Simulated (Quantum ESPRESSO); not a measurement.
# Rings in amorphous germanium

Amorphous germanium at 5.08 g/cm³. The cell comes from a melt at 3500 K, run with Tersoff's potential (1989) and cooled to 100 K at 5 K/ps, and the energy was minimised.

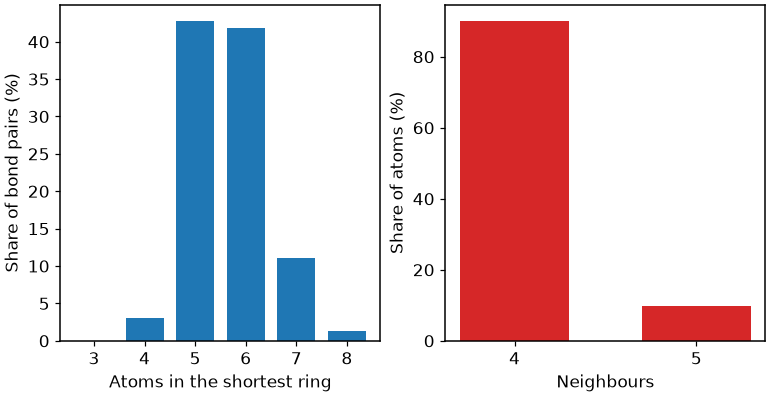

For every two bonds that meet at an atom, the left panel takes the smallest closed loop of bonds that runs through both. In crystalline silicon, germanium and diamond this is always a ring of six. Here 42 % of the pairs close in six atoms, 43 % in five and 11 % in seven. 90 % of the atoms have four neighbours and 10 % five. Odd rings can't occur in a diamond lattice, so they measure how far the network is from a crystal. Carefully made models of amorphous silicon and germanium hold more sixes than fives; so fast a quench doesn't get there.

Unless a measurement is named, the values are calculated.

Run time: 4.6 min on 4 MPI ranks of Arm Neoverse V1, shared host (Quantum ESPRESSO's pw.x, SCF, PBE, Ge, 61 atoms, k-mesh 1×1×1).

[This study's Quantum ESPRESSO runs used version 7.5.]
